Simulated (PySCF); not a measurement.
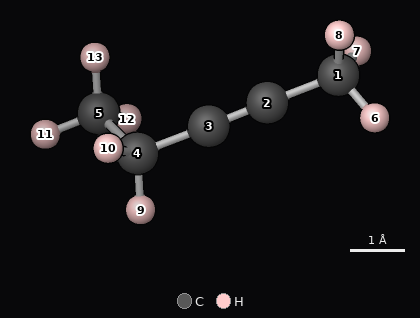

*The structure (ball-and-stick view, seen at a tilt; atoms are numbered from 1 in the order of the input).*

Bond lengths as drawn: C–C 1.20 to 1.53 Å and C–H 1.09 Å.

# Excited-state calculation, with input and output: C$_{5}$H$_{8}$

C$_{5}$H$_{8}$ (2-pentyne), SMILES CC#CCC, computed with TDDFT CAM-B3LYP/pcseg-1, vertical, gas phase, core orbitals frozen in the response (PySCF 2.14.0).

The geometry comes from this level: GFN2-xTB. It belongs to a series of runs on one base structure; here: CAM-B3LYP/pcseg-1; 3 states.

Output
```
coarse grid: 10392 points
cycle   1  E = -195.0637607155  dE =  6.093e-01  |g| = 2.815e-01  |ddm| = 4.120e+00
cycle   2  E = -195.0789082127  dE = -1.515e-02  |g| = 1.794e-01  |ddm| = 6.513e-01
cycle   3  E = -195.0875452919  dE = -8.637e-03  |g| = 2.934e-02  |ddm| = 2.372e-01
cycle   4  E = -195.0876845052  dE = -1.392e-04  |g| = 2.059e-02  |ddm| = 4.263e-02
cycle   5  E = -195.0877820246  dE = -9.752e-05  |g| = 4.744e-03  |ddm| = 1.947e-02
cycle   6  E = -195.0877872597  dE = -5.235e-06  |g| = 1.023e-03  |ddm| = 4.906e-03
final grid: 99016 points
cycle   7  E = -195.1317648385  dE = -2.076e-05  |g| = 3.483e-03  |ddm| = 1.921e-02
cycle   8  E = -195.1317656512  dE = -8.128e-07  |g| = 3.077e-03  |ddm| = 6.451e-03
cycle   9  E = -195.1317679816  dE = -2.330e-06  |g| = 3.228e-04  |ddm| = 2.582e-03
cycle  10  E = -195.1317679976  dE = -1.593e-08  |g| = 2.037e-04  |ddm| = 4.238e-04
cycle  11  E = -195.1317680072  dE = -9.631e-09  |g| = 3.988e-05  |ddm| = 1.934e-04
cycle  12  E = -195.1317680076  dE = -4.443e-10  |g| = 4.025e-06  |ddm| = 5.067e-05
```

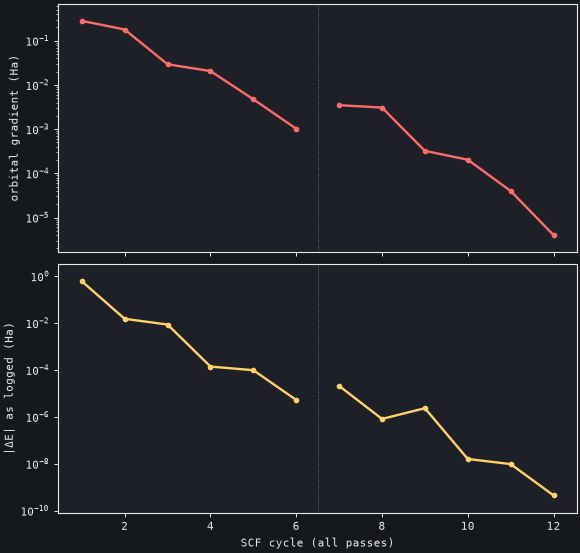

*Convergence of the self-consistent field: orbital gradient and size of the energy change against the SCF cycle. The dotted line marks the change from a coarse to the final integration grid.*

The first 6 cycles use a coarse grid, the final grid takes over at cycle 7, and the field converges after 12 cycles in all.

```
converged SCF energy = -195.1317680076

Static polarisability (au): isotropic 52.660, principal 38.393 41.328 78.260

Singlet excitations
state   eV       nm        f      main configurations
  1   6.7153    184.6   0.00007   H->L 0.33, H-1->L+2 0.28, H->L+3 0.22
  2   6.9673    178.0   0.00552   H->L+2 0.43, H-1->L 0.28, H-1->L+3 0.15
  3   6.9836    177.5   0.00179   H-1->L+2 0.63, H->L 0.16, H->L+3 0.09

Triplet excitations (Tamm-Dancoff, eV): 5.6147 6.1082 6.1131 6.7539 7.7881
```

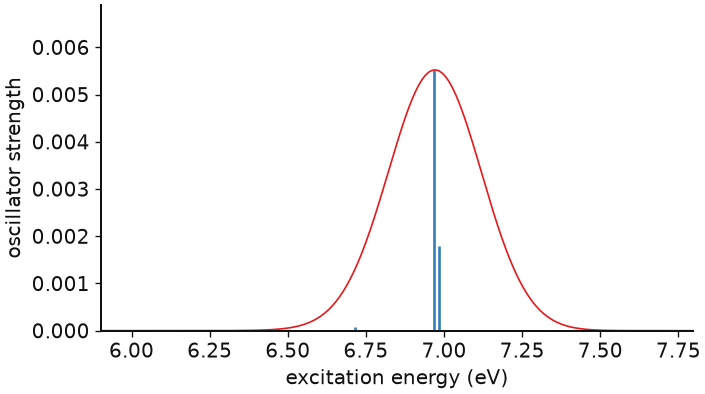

*Computed excitations as sticks (degenerate states added up, dark ones marked on the axis), with a Gaussian envelope of 0.35 eV full width at half maximum, scaled to the tallest.*

Of the 3 states the lowest lies at 6.72 eV (f = 0.000); the strongest line is at 6.97 eV, or 178 nm (f = 0.006).

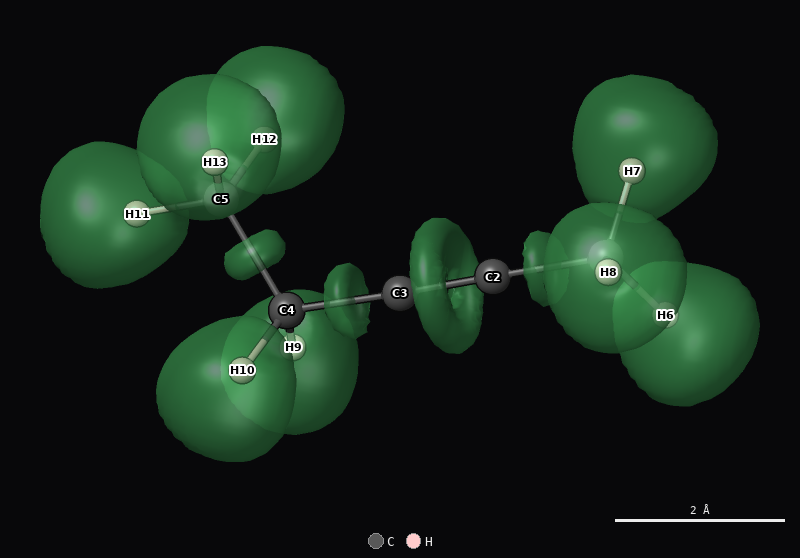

*Isosurface of the electron localisation function at 0.85 (green), seen at a tilt. Core shells and regions of very low density are left out.*

Values along the shortest contacts: C–C (1.20 Å): the ELF peaks at about 0.85 between the atoms; a multiple bond by its length, whose ELF region spreads away from the axis.

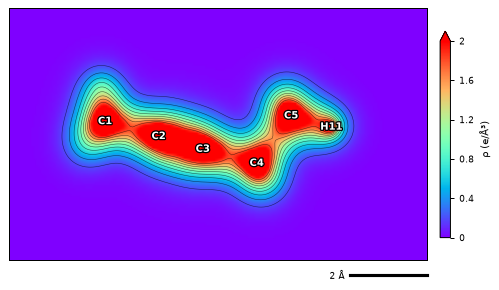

*Total electron density on the plane of atoms C4, C5 and H11.*

The section cuts through C and H sites. C–C (1.20 Å): ρ at the midpoint is about 2.7 e/Å³. C–H (1.09 Å): ρ is about 2 e/Å³ halfway.

The run was set up as follows.

Input
```
{"job": {"kind": "uv", "xc": "CAM-B3LYP", "basis": "pcseg-1", "nstates": 3, "ntriplets": 5, "tda": false}, "charge": 0, "multiplicity": 1}
C      2.663020     0.505825     0.243616
C      1.311102     0.008984     0.091756
C      0.197777    -0.413720    -0.041495
C     -1.164640    -0.888814    -0.201688
C     -2.168571     0.260450    -0.106377
H      3.345246    -0.071116    -0.380875
H      2.712113     1.552803    -0.056213
H      2.980519     0.421998     1.283102
H     -1.255977    -1.380756    -1.175229
H     -1.376214    -1.631578     0.573684
H     -3.183034    -0.113915    -0.226735
H     -1.974527     0.998028    -0.881966
H     -2.091203     0.752296     0.860693
```

The first line tells a small driver script what to run in PySCF; the rest is the geometry in Å.

Launched with:
```bash
OMP_NUM_THREADS=1 python <driver script> task.json out
```

Results in brief

```json
{"quantity": "outcome", "value": "converged"}
{"quantity": "total energy", "value": "−195.131768 hartree"}
{"quantity": "HOMO", "value": "−8.45 eV"}
{"quantity": "LUMO", "value": "2.30 eV"}
{"quantity": "dipole moment", "value": "0.10 D"}
{"quantity": "mean polarisability", "value": "52.66 a.u."}
{"quantity": "lowest singlet excitation", "value": "6.72 eV"}
{"quantity": "hardware", "value": "1 CPU thread, shared host"}
{"quantity": "wall time", "value": "11 s"}
{"quantity": "peak memory", "value": "0.55 GiB"}
```

Notes

Settings chosen away from the usual ones: CAM-B3LYP/pcseg-1; 3 states.

Hardware used: one thread of Arm Neoverse V1. The machine was shared with other jobs.
